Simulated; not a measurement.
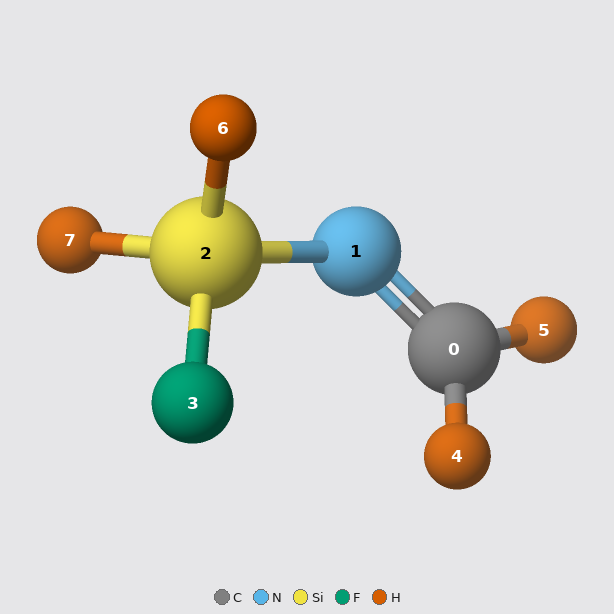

The structure as it stands in the input. Atoms are numbered from 0, in the order of the input.

The calculation was set up as follows.

```yaml
crystal:
  periodic: [false, false, false]
  atoms:
    - {symbol: C, position_ang: [-0.614849, 1.387837, -0.112451]}
    - {symbol: N, position_ang: [0.102246, 0.588940, 0.540763]}
    - {symbol: Si, position_ang: [0.539683, -1.031400, 0.183370]}
    - {symbol: F, position_ang: [-0.078237, -1.567510, -1.196332]}
    - {symbol: H, position_ang: [-1.094829, 1.142253, -1.070233]}
    - {symbol: H, position_ang: [-0.795850, 2.401210, 0.264178]}
    - {symbol: H, position_ang: [2.012148, -1.087908, 0.065820]}
    - {symbol: H, position_ang: [0.021886, -1.890623, 1.269088]}
basis:
  gaussian: {orbitals: def2-SVP}
hamiltonian: {xc: {name: r2SCAN}, dispersion: d4}
md: {timestep: 1 fs, n_steps: 50, ensemble: nvt_langevin, temperature: 300, initial_velocities: maxwell_boltzmann, friction: 0.01, seed: 606}
```

Command:

```sh
dft run in.yaml --threads 2 --pin off --events-out ev --progress --plain --max-ram 4352MiB
```

Result (its end):

```
mean field -13177.60160860 eV, -484.2679270167 hartree, gradient 1.6e-5 eV, S^2 0.000000; 1 other end points of the search recorded, 0 dependent functions left out
the calculation of the forces begins
reference -13177.60161784 eV, -484.2679273564 hartree; 20, 20 occupied and 60, 60 virtual orbitals, 906 factors
md step    50: t =    50.00 fs  T =   202.1 K  F+E_penalty+E_count = -13177.63403092 eV  E_kin = 0.208986 eV  (28 SCF iters, 3 dispersion substeps)
Total energy: -13177.63404017 eV, -484.2691188550 hartree
Atom 0 at    -0.812375     1.384204    -0.198954 Å, force     0.082729    -0.885460     0.772322 eV/Å
Atom 1 at     0.053253     0.617812     0.347065 Å, force    -0.799118     1.309341    -0.159627 eV/Å
Atom 2 at     0.664347    -0.967972     0.216838 Å, force     1.173401     0.074899     1.357249 eV/Å
Atom 3 at     0.212326    -1.781106    -1.072003 Å, force    -0.642381    -0.755537    -1.189542 eV/Å
Atom 4 at    -1.555680     0.975616    -0.928800 Å, force     0.231516     0.448392    -0.105602 eV/Å
Atom 5 at    -0.958785     2.457055     0.131409 Å, force     0.244097    -0.706387    -0.277136 eV/Å
Atom 6 at     2.153136    -0.783777     0.068464 Å, force    -0.354738    -0.111132     0.117551 eV/Å
Atom 7 at     0.313671    -1.824250     1.436792 Å, force     0.064494     0.625884    -0.515215 eV/Å
Dipole moment:    -0.245067     0.257260     0.009528 e Å
```

The calculation finished and met its thresholds.

Time and hardware: the calculation behind this (8 atoms in its input) took 80 s on 2 threads of Arm Neoverse V2. The host was shared, so the time is rough. The program was a development build.
